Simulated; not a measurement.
Molecular dynamics, with input and output: GeH4O2F2 (part 1 of 3)

- system: GeH4O2F2
- method: RKS PBE/def2-SVP

It belongs to a series of runs on one base structure; here: dynamics from the highest image of the converged band. Figures and captions count atoms from 1; the log counts them from 0 in places.

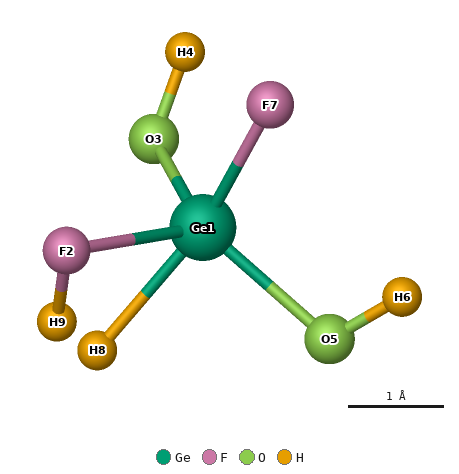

Figure 1. The input geometry (ball-and-stick view, seen at a tilt; atoms are numbered from 1 in the order of the input). Sticks mark near contacts. Bond lengths as drawn: F–Ge 1.77 to 2.01 Å, F–H 1.17 Å, Ge–H 1.76 Å, Ge–O 1.78 Å and H–O 0.98 Å.

**The input**
```yaml
crystal:
  periodic: [false, false, false]
  atoms:
    - { symbol: Ge, position_ang: [0.191849, 0.287273, 0.024443] }
    - { symbol: F, position_ang: [0.081559, 0.173116, 2.024222] }
    - { symbol: O, position_ang: [1.765139, -0.199764, -0.641334] }
    - { symbol: H, position_ang: [1.673797, -1.119959, -0.965] }
    - { symbol: O, position_ang: [-0.97408, 1.369618, -0.767082] }
    - { symbol: H, position_ang: [-1.681034, 0.806589, -1.146003] }
    - { symbol: F, position_ang: [-0.68516, -1.242699, -0.101351] }
    - { symbol: H, position_ang: [0.938251, 1.677669, 0.802846] }
    - { symbol: H, position_ang: [0.625178, 1.142856, 1.655155] }
basis:
  gaussian: { orbitals: def2-SVP }
hamiltonian:
  xc: pbe
md:
  timestep: 0.5
  n_steps: 200
  ensemble: nve
  temperature: 100.0
  initial_velocities: maxwell_boltzmann
  seed: 3741
```

Hardware: 2 threads of Arm Neoverse V2, 24 GiB of memory available, shared host.

Launch command:
```bash
dft run input.yaml --threads 2 --pin off --max-ram 3072MiB --backend cpu --events-out ev --progress --plain --runs-dir out
```

**Output**
```
Engine: dft, aarch64-unknown-linux-gnu
Functional definition: PBE
  parameter kappa = 0.804
  parameter beta = 0.06672455060314922
  exchange = pbe_x(kappa = kappa, mu = beta*pi^2/3)
  correlation = pbe_c(beta = beta)
1165 factors; their error is unknown
mean field evaluation 1: about -66067.6611 eV, gradient 8.6e1 eV
mean field evaluation 2: about -66014.4950 eV, gradient 1.8e2 eV
mean field evaluation 4: about -66079.1873 eV, gradient 1.6e1 eV
mean field evaluation 8: about -66079.6029 eV, gradient 1.4e-1 eV
mean field evaluation 16: about -66079.5369 eV, gradient 1.1e-3 eV
mean field -66079.53689346 eV, -2428.3781905158 hartree, gradient 6.3e-5 eV, S^2 0.000000; 0 other end points of the search recorded, 0 dependent functions left out
the calculation of the forces begins
reference -66079.53692420 eV, -2428.3781916455 hartree; 35, 35 occupied and 73, 73 virtual orbitals, 1165 factors
md step     0: t =     0.00 fs  T =   100.0 K  F+E_penalty+E_count = -66079.53689346 eV  E_kin = 0.090482 eV  conserved = -66079.44641146 eV  (28 SCF iters)
these checks for a lower state are left out or cut short: starts, cluster_reference, orbital_swaps, neighbouring_geometries, increment
1165 factors; their error is unknown
mean field -66079.53600913 eV, -2428.3781580174 hartree, gradient 9.1e-6 eV, S^2 0.000000; 0 other end points of the search recorded, 0 dependent functions left out
the calculation of the forces begins
reference -66079.53603986 eV, -2428.3781591467 hartree; 35, 35 occupied and 73, 73 virtual orbitals, 1165 factors
md step     1: t =     0.50 fs  T =    99.0 K  F+E_penalty+E_count = -66079.53600913 eV  E_kin = 0.089616 eV  conserved = -66079.44639346 eV  (31 SCF iters)
[... from here on the SCF iterations and repeated set-up lines of each step are left out, up to the last step ...]
md step     2: t =     1.00 fs  T =    96.8 K  F+E_penalty+E_count = -66079.53389284 eV  E_kin = 0.087561 eV  conserved = -66079.44633179 eV  (33 SCF iters)
md step     3: t =     1.50 fs  T =    94.2 K  F+E_penalty+E_count = -66079.53150826 eV  E_kin = 0.085253 eV  conserved = -66079.44625507 eV  (33 SCF iters)
md step     4: t =     2.00 fs  T =    92.7 K  F+E_penalty+E_count = -66079.53004924 eV  E_kin = 0.083849 eV  conserved = -66079.44620048 eV  (33 SCF iters)
md step     5: t =     2.50 fs  T =    93.0 K  F+E_penalty+E_count = -66079.53036709 eV  E_kin = 0.084172 eV  conserved = -66079.44619466 eV  (33 SCF iters)
md step     6: t =     3.00 fs  T =    95.4 K  F+E_penalty+E_count = -66079.53256530 eV  E_kin = 0.086329 eV  conserved = -66079.44623677 eV  (32 SCF iters)
md step     7: t =     3.50 fs  T =    99.1 K  F+E_penalty+E_count = -66079.53600633 eV  E_kin = 0.089706 eV  conserved = -66079.44630083 eV  (32 SCF iters)
md step     8: t =     4.00 fs  T =   103.2 K  F+E_penalty+E_count = -66079.53971359 eV  E_kin = 0.093363 eV  conserved = -66079.44635044 eV  (32 SCF iters)
md step     9: t =     4.50 fs  T =   106.7 K  F+E_penalty+E_count = -66079.54292433 eV  E_kin = 0.096563 eV  conserved = -66079.44636089 eV  (32 SCF iters)
md step    10: t =     5.00 fs  T =   109.6 K  F+E_penalty+E_count = -66079.54547886 eV  E_kin = 0.099150 eV  conserved = -66079.44632919 eV  (32 SCF iters)
md step    11: t =     5.50 fs  T =   112.3 K  F+E_penalty+E_count = -66079.54787598 eV  E_kin = 0.101603 eV  conserved = -66079.44627262 eV  (32 SCF iters)
md step    12: t =     6.00 fs  T =   115.8 K  F+E_penalty+E_count = -66079.55101319 eV  E_kin = 0.104795 eV  conserved = -66079.44621861 eV  (32 SCF iters)
md step    13: t =     6.50 fs  T =   121.1 K  F+E_penalty+E_count = -66079.55576242 eV  E_kin = 0.109570 eV  conserved = -66079.44619250 eV  (32 SCF iters)
md step    14: t =     7.00 fs  T =   128.6 K  F+E_penalty+E_count = -66079.56256950 eV  E_kin = 0.116361 eV  conserved = -66079.44620895 eV  (32 SCF iters)
md step    15: t =     7.50 fs  T =   138.1 K  F+E_penalty+E_count = -66079.57122677 eV  E_kin = 0.124961 eV  conserved = -66079.44626595 eV  (33 SCF iters)
md step    16: t =     8.00 fs  T =   148.7 K  F+E_penalty+E_count = -66079.58090510 eV  E_kin = 0.134560 eV  conserved = -66079.44634560 eV  (32 SCF iters)
md step    17: t =     8.50 fs  T =   159.2 K  F+E_penalty+E_count = -66079.59044131 eV  E_kin = 0.144023 eV  conserved = -66079.44641833 eV  (29 SCF iters)
md step    18: t =     9.00 fs  T =   168.4 K  F+E_penalty+E_count = -66079.59879786 eV  E_kin = 0.152344 eV  conserved = -66079.44645364 eV  (31 SCF iters)
md step    19: t =     9.50 fs  T =   175.8 K  F+E_penalty+E_count = -66079.60553007 eV  E_kin = 0.159097 eV  conserved = -66079.44643316 eV  (32 SCF iters)
md step    20: t =    10.00 fs  T =   182.0 K  F+E_penalty+E_count = -66079.61105705 eV  E_kin = 0.164696 eV  conserved = -66079.44636151 eV  (31 SCF iters)
md step    21: t =    10.50 fs  T =   188.2 K  F+E_penalty+E_count = -66079.61656706 eV  E_kin = 0.170297 eV  conserved = -66079.44626962 eV  (32 SCF iters)
md step    22: t =    11.00 fs  T =   196.0 K  F+E_penalty+E_count = -66079.62352571 eV  E_kin = 0.177323 eV  conserved = -66079.44620314 eV  (31 SCF iters)
md step    23: t =    11.50 fs  T =   206.4 K  F+E_penalty+E_count = -66079.63297548 eV  E_kin = 0.186777 eV  conserved = -66079.44619850 eV  (31 SCF iters)
md step    24: t =    12.00 fs  T =   219.6 K  F+E_penalty+E_count = -66079.64498230 eV  E_kin = 0.198720 eV  conserved = -66079.44626274 eV  (30 SCF iters)
md step    25: t =    12.50 fs  T =   234.5 K  F+E_penalty+E_count = -66079.65854008 eV  E_kin = 0.212172 eV  conserved = -66079.44636797 eV  (30 SCF iters)
md step    26: t =    13.00 fs  T =   249.3 K  F+E_penalty+E_count = -66079.67199908 eV  E_kin = 0.225531 eV  conserved = -66079.44646795 eV  (30 SCF iters)
md step    27: t =    13.50 fs  T =   262.2 K  F+E_penalty+E_count = -66079.68378220 eV  E_kin = 0.237260 eV  conserved = -66079.44652188 eV  (31 SCF iters)
md step    28: t =    14.00 fs  T =   272.4 K  F+E_penalty+E_count = -66079.69302818 eV  E_kin = 0.246517 eV  conserved = -66079.44651132 eV  (30 SCF iters)
md step    29: t =    14.50 fs  T =   280.1 K  F+E_penalty+E_count = -66079.69988778 eV  E_kin = 0.253443 eV  conserved = -66079.44644484 eV  (29 SCF iters)
md step    30: t =    15.00 fs  T =   286.3 K  F+E_penalty+E_count = -66079.70539642 eV  E_kin = 0.259046 eV  conserved = -66079.44635059 eV  (30 SCF iters)
md step    31: t =    15.50 fs  T =   292.6 K  F+E_penalty+E_count = -66079.71102939 eV  E_kin = 0.264766 eV  conserved = -66079.44626298 eV  (30 SCF iters)
md step    32: t =    16.00 fs  T =   300.5 K  F+E_penalty+E_count = -66079.71814631 eV  E_kin = 0.271932 eV  conserved = -66079.44621464 eV  (30 SCF iters)
md step    33: t =    16.50 fs  T =   310.9 K  F+E_penalty+E_count = -66079.72751102 eV  E_kin = 0.281292 eV  conserved = -66079.44621897 eV  (30 SCF iters)
md step    34: t =    17.00 fs  T =   323.6 K  F+E_penalty+E_count = -66079.73906285 eV  E_kin = 0.292791 eV  conserved = -66079.44627228 eV  (30 SCF iters)
md step    35: t =    17.50 fs  T =   337.8 K  F+E_penalty+E_count = -66079.75197846 eV  E_kin = 0.305625 eV  conserved = -66079.44635360 eV  (30 SCF iters)
md step    36: t =    18.00 fs  T =   352.1 K  F+E_penalty+E_count = -66079.76500350 eV  E_kin = 0.318571 eV  conserved = -66079.44643210 eV  (30 SCF iters)
md step    37: t =    18.50 fs  T =   365.2 K  F+E_penalty+E_count = -66079.77693859 eV  E_kin = 0.330461 eV  conserved = -66079.44647765 eV  (28 SCF iters)
md step    38: t =    19.00 fs  T =   376.5 K  F+E_penalty+E_count = -66079.78711078 eV  E_kin = 0.340639 eV  conserved = -66079.44647206 eV  (30 SCF iters)
md step    39: t =    19.50 fs  T =   386.0 K  F+E_penalty+E_count = -66079.79565025 eV  E_kin = 0.349233 eV  conserved = -66079.44641710 eV  (30 SCF iters)
md step    40: t =    20.00 fs  T =   394.7 K  F+E_penalty+E_count = -66079.80344843 eV  E_kin = 0.357113 eV  conserved = -66079.44633573 eV  (29 SCF iters)
md step    41: t =    20.50 fs  T =   404.0 K  F+E_penalty+E_count = -66079.81178849 eV  E_kin = 0.365525 eV  conserved = -66079.44626397 eV  (29 SCF iters)
md step    42: t =    21.00 fs  T =   415.0 K  F+E_penalty+E_count = -66079.82177673 eV  E_kin = 0.375539 eV  conserved = -66079.44623781 eV  (29 SCF iters)
md step    43: t =    21.50 fs  T =   428.3 K  F+E_penalty+E_count = -66079.83379660 eV  E_kin = 0.387522 eV  conserved = -66079.44627494 eV  (29 SCF iters)
md step    44: t =    22.00 fs  T =   443.1 K  F+E_penalty+E_count = -66079.84725028 eV  E_kin = 0.400888 eV  conserved = -66079.44636251 eV  (29 SCF iters)
md step    45: t =    22.50 fs  T =   457.9 K  F+E_penalty+E_count = -66079.86077092 eV  E_kin = 0.414312 eV  conserved = -66079.44645936 eV  (29 SCF iters)
md step    46: t =    23.00 fs  T =   471.2 K  F+E_penalty+E_count = -66079.87286288 eV  E_kin = 0.426347 eV  conserved = -66079.44651631 eV  (28 SCF iters)
md step    47: t =    23.50 fs  T =   482.0 K  F+E_penalty+E_count = -66079.88265202 eV  E_kin = 0.436147 eV  conserved = -66079.44650460 eV  (29 SCF iters)
md step    48: t =    24.00 fs  T =   490.6 K  F+E_penalty+E_count = -66079.89032297 eV  E_kin = 0.443891 eV  conserved = -66079.44643165 eV  (28 SCF iters)
md step    49: t =    24.50 fs  T =   498.1 K  F+E_penalty+E_count = -66079.89701001 eV  E_kin = 0.450676 eV  conserved = -66079.44633395 eV  (30 SCF iters)
md step    50: t =    25.00 fs  T =   506.2 K  F+E_penalty+E_count = -66079.90423630 eV  E_kin = 0.457980 eV  conserved = -66079.44625666 eV  (29 SCF iters)
md step    51: t =    25.50 fs  T =   516.1 K  F+E_penalty+E_count = -66079.91321233 eV  E_kin = 0.466980 eV  conserved = -66079.44623273 eV  (29 SCF iters)
md step    52: t =    26.00 fs  T =   528.3 K  F+E_penalty+E_count = -66079.92431760 eV  E_kin = 0.478047 eV  conserved = -66079.44627110 eV  (29 SCF iters)
md step    53: t =    26.50 fs  T =   542.2 K  F+E_penalty+E_count = -66079.93695703 eV  E_kin = 0.490602 eV  conserved = -66079.44635533 eV  (30 SCF iters)
md step    54: t =    27.00 fs  T =   556.3 K  F+E_penalty+E_count = -66079.94981799 eV  E_kin = 0.503367 eV  conserved = -66079.44645091 eV  (29 SCF iters)
md step    55: t =    27.50 fs  T =   569.1 K  F+E_penalty+E_count = -66079.96141592 eV  E_kin = 0.514898 eV  conserved = -66079.44651763 eV  (29 SCF iters)
md step    56: t =    28.00 fs  T =   579.3 K  F+E_penalty+E_count = -66079.97072754 eV  E_kin = 0.524203 eV  conserved = -66079.44652465 eV  (29 SCF iters)
md step    57: t =    28.50 fs  T =   587.1 K  F+E_penalty+E_count = -66079.97766972 eV  E_kin = 0.531205 eV  conserved = -66079.44646428 eV  (30 SCF iters)
md step    58: t =    29.00 fs  T =   593.3 K  F+E_penalty+E_count = -66079.98320709 eV  E_kin = 0.536847 eV  conserved = -66079.44635992 eV  (29 SCF iters)
md step    59: t =    29.50 fs  T =   599.8 K  F+E_penalty+E_count = -66079.98897486 eV  E_kin = 0.542714 eV  conserved = -66079.44626111 eV  (29 SCF iters)
md step    60: t =    30.00 fs  T =   608.2 K  F+E_penalty+E_count = -66079.99650094 eV  E_kin = 0.550277 eV  conserved = -66079.44622349 eV  (29 SCF iters)
md step    61: t =    30.50 fs  T =   619.0 K  F+E_penalty+E_count = -66080.00635636 eV  E_kin = 0.560081 eV  conserved = -66079.44627513 eV  (29 SCF iters)
md step    62: t =    31.00 fs  T =   631.4 K  F+E_penalty+E_count = -66080.01773545 eV  E_kin = 0.571342 eV  conserved = -66079.44639348 eV  (29 SCF iters)
md step    63: t =    31.50 fs  T =   643.6 K  F+E_penalty+E_count = -66080.02881388 eV  E_kin = 0.582301 eV  conserved = -66079.44651293 eV  (27 SCF iters)
md step    64: t =    32.00 fs  T =   653.4 K  F+E_penalty+E_count = -66080.03774994 eV  E_kin = 0.591185 eV  conserved = -66079.44656526 eV  (27 SCF iters)
md step    65: t =    32.50 fs  T =   660.0 K  F+E_penalty+E_count = -66080.04371998 eV  E_kin = 0.597197 eV  conserved = -66079.44652294 eV  (27 SCF iters)
md step    66: t =    33.00 fs  T =   664.2 K  F+E_penalty+E_count = -66080.04735463 eV  E_kin = 0.600945 eV  conserved = -66079.44641005 eV  (28 SCF iters)
md step    67: t =    33.50 fs  T =   667.6 K  F+E_penalty+E_count = -66080.05038362 eV  E_kin = 0.604100 eV  conserved = -66079.44628328 eV  (27 SCF iters)
md step    68: t =    34.00 fs  T =   672.6 K  F+E_penalty+E_count = -66080.05476709 eV  E_kin = 0.608567 eV  conserved = -66079.44620051 eV  (27 SCF iters)
md step    69: t =    34.50 fs  T =   680.4 K  F+E_penalty+E_count = -66080.06179154 eV  E_kin = 0.615595 eV  conserved = -66079.44619632 eV  (27 SCF iters)
md step    70: t =    35.00 fs  T =   691.0 K  F+E_penalty+E_count = -66080.07151959 eV  E_kin = 0.625248 eV  conserved = -66079.44627156 eV  (27 SCF iters)
md step    71: t =    35.50 fs  T =   703.3 K  F+E_penalty+E_count = -66080.08277228 eV  E_kin = 0.636377 eV  conserved = -66079.44639499 eV  (28 SCF iters)
md step    72: t =    36.00 fs  T =   715.2 K  F+E_penalty+E_count = -66080.09362418 eV  E_kin = 0.647110 eV  conserved = -66079.44651401 eV  (27 SCF iters)
md step    73: t =    36.50 fs  T =   724.6 K  F+E_penalty+E_count = -66080.10223554 eV  E_kin = 0.655663 eV  conserved = -66079.44657286 eV  (27 SCF iters)
md step    74: t =    37.00 fs  T =   730.7 K  F+E_penalty+E_count = -66080.10772341 eV  E_kin = 0.661187 eV  conserved = -66079.44653645 eV  (27 SCF iters)
md step    75: t =    37.50 fs  T =   734.2 K  F+E_penalty+E_count = -66080.11069223 eV  E_kin = 0.664279 eV  conserved = -66079.44641289 eV  (27 SCF iters)
md step    76: t =    38.00 fs  T =   737.0 K  F+E_penalty+E_count = -66080.11308227 eV  E_kin = 0.666821 eV  conserved = -66079.44626089 eV  (28 SCF iters)
md step    77: t =    38.50 fs  T =   741.7 K  F+E_penalty+E_count = -66080.11724898 eV  E_kin = 0.671083 eV  conserved = -66079.44616552 eV  (28 SCF iters)
md step    78: t =    39.00 fs  T =   749.8 K  F+E_penalty+E_count = -66080.12465496 eV  E_kin = 0.678466 eV  conserved = -66079.44618861 eV  (28 SCF iters)
md step    79: t =    39.50 fs  T =   761.1 K  F+E_penalty+E_count = -66080.13494252 eV  E_kin = 0.688620 eV  conserved = -66079.44632212 eV  (29 SCF iters)
md step    80: t =    40.00 fs  T =   773.2 K  F+E_penalty+E_count = -66080.14606276 eV  E_kin = 0.699574 eV  conserved = -66079.44648883 eV  (27 SCF iters)
md step    81: t =    40.50 fs  T =   783.4 K  F+E_penalty+E_count = -66080.15544412 eV  E_kin = 0.708851 eV  conserved = -66079.44659348 eV  (27 SCF iters)
md step    82: t =    41.00 fs  T =   790.1 K  F+E_penalty+E_count = -66080.16144255 eV  E_kin = 0.714859 eV  conserved = -66079.44658305 eV  (28 SCF iters)
md step    83: t =    41.50 fs  T =   793.2 K  F+E_penalty+E_count = -66080.16417543 eV  E_kin = 0.717705 eV  conserved = -66079.44647014 eV  (27 SCF iters)
md step    84: t =    42.00 fs  T =   794.7 K  F+E_penalty+E_count = -66080.16535559 eV  E_kin = 0.719040 eV  conserved = -66079.44631553 eV  (27 SCF iters)
md step    85: t =    42.50 fs  T =   797.0 K  F+E_penalty+E_count = -66080.16736854 eV  E_kin = 0.721177 eV  conserved = -66079.44619137 eV  (27 SCF iters)
md step    86: t =    43.00 fs  T =   802.4 K  F+E_penalty+E_count = -66080.17214376 eV  E_kin = 0.725993 eV  conserved = -66079.44615075 eV  (27 SCF iters)
md step    87: t =    43.50 fs  T =   811.3 K  F+E_penalty+E_count = -66080.18031378 eV  E_kin = 0.734103 eV  conserved = -66079.44621032 eV  (27 SCF iters)
md step    88: t =    44.00 fs  T =   822.9 K  F+E_penalty+E_count = -66080.19094520 eV  E_kin = 0.744598 eV  conserved = -66079.44634710 eV  (27 SCF iters)
md step    89: t =    44.50 fs  T =   834.9 K  F+E_penalty+E_count = -66080.20190635 eV  E_kin = 0.755401 eV  conserved = -66079.44650508 eV  (29 SCF iters)
```

The PBE/def2-SVP dynamics run behind this (9 atoms in its input) took 5 min (wall time) on 2 threads of Arm Neoverse V2. The machine was shared, and the program was a development build.
